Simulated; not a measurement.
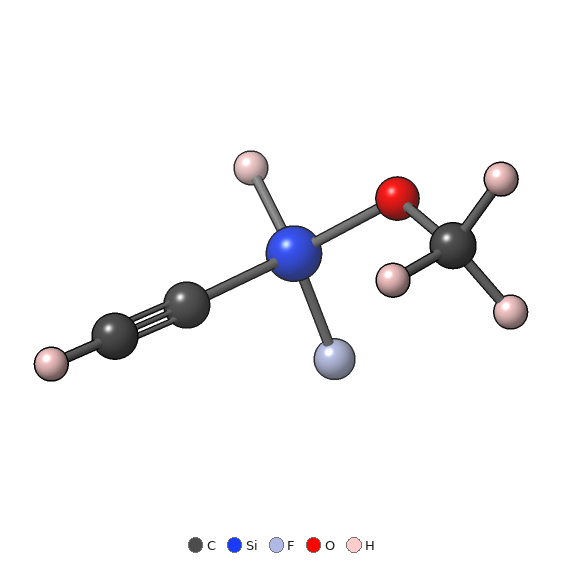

The structure as it stands in the input.

Input:

```yaml
crystal:
  periodic: [false, false, false]
  atoms:
    - {symbol: C, position_ang: [1.483329, -1.024314, 1.907005]}
    - {symbol: C, position_ang: [0.783320, -1.054016, 0.925638]}
    - {symbol: Si, position_ang: [-0.318465, -1.104781, -0.523763]}
    - {symbol: F, position_ang: [0.614834, -1.327276, -1.795275]}
    - {symbol: O, position_ang: [-1.154606, 0.273116, -0.652648]}
    - {symbol: C, position_ang: [-0.634563, 1.583796, -0.556835]}
    - {symbol: H, position_ang: [2.106449, -1.001847, 2.772129]}
    - {symbol: H, position_ang: [-1.288389, -2.206867, -0.460174]}
    - {symbol: H, position_ang: [0.059920, 1.675686, 0.284086]}
    - {symbol: H, position_ang: [-0.116814, 1.862060, -1.478740]}
    - {symbol: H, position_ang: [-1.469617, 2.267443, -0.400925]}
basis:
  gaussian: {orbitals: def2-SVP}
hamiltonian: {xc: {name: BLYP}}
md: {timestep: 2 fs, n_steps: 50, ensemble: nve, temperature: 300, initial_velocities: maxwell_boltzmann, seed: 580}
```

It was started with:

```sh
dft run in.yaml --threads 4 --pin off --events-out ev --progress --plain --max-ram 10444MiB
```

Output (its end):

```
mean field -15823.85543670 eV, -581.5159615044 hartree, gradient 1.3e-5 eV, S^2 0.000000; 1 other end points of the search recorded, 0 dependent functions left out
the calculation of the forces begins
reference -15823.85578024 eV, -581.5159741292 hartree; 27, 27 occupied and 86, 86 virtual orbitals, 1251 factors
md step    50: t =   100.00 fs  T =   246.1 K  F+E_penalty+E_count = -15823.85543670 eV  E_kin = 0.286286 eV  conserved = -15823.56915115 eV  (29 SCF iters)
Total energy: -15823.85578024 eV, -581.5159741292 hartree
Atom 0 at     1.494822    -1.117195     1.892746 Å, force     0.512935     0.365891     0.869019 eV/Å
Atom 1 at     0.723516    -1.050260     0.959619 Å, force     0.085591    -0.301176    -0.366828 eV/Å
Atom 2 at    -0.288863    -1.097700    -0.500676 Å, force    -1.004099    -0.004436    -0.859650 eV/Å
Atom 3 at     0.652932    -1.395526    -1.808111 Å, force     0.059062     0.001555     0.042936 eV/Å
Atom 4 at    -1.108295     0.322820    -0.636767 Å, force    -0.382471    -0.782209    -0.138863 eV/Å
Atom 5 at    -0.733799     1.659035    -0.613611 Å, force    -0.702366     0.869138     0.482451 eV/Å
Atom 6 at     2.128122    -0.994068     2.739359 Å, force     0.464548    -0.179634     0.556229 eV/Å
Atom 7 at    -1.381151    -2.084117    -0.444012 Å, force     0.028554    -0.343416    -0.031218 eV/Å
Atom 8 at     0.236714     1.861264    -0.162111 Å, force     0.810006    -0.050371     0.289168 eV/Å
Atom 9 at    -0.733103     2.052606    -1.631904 Å, force     0.004599     0.437938    -0.546097 eV/Å
Atom 10 at    -1.478800     2.226398     0.003179 Å, force     0.123642    -0.013280    -0.297148 eV/Å
Dipole moment:     0.141896     0.250822     0.348345 e Å
```

The calculation finished and met its thresholds.

Timing: the run behind this (11 atoms in its input) took 57 s on 4 threads of Arm Neoverse V1. The host was shared, and the program was a development build.
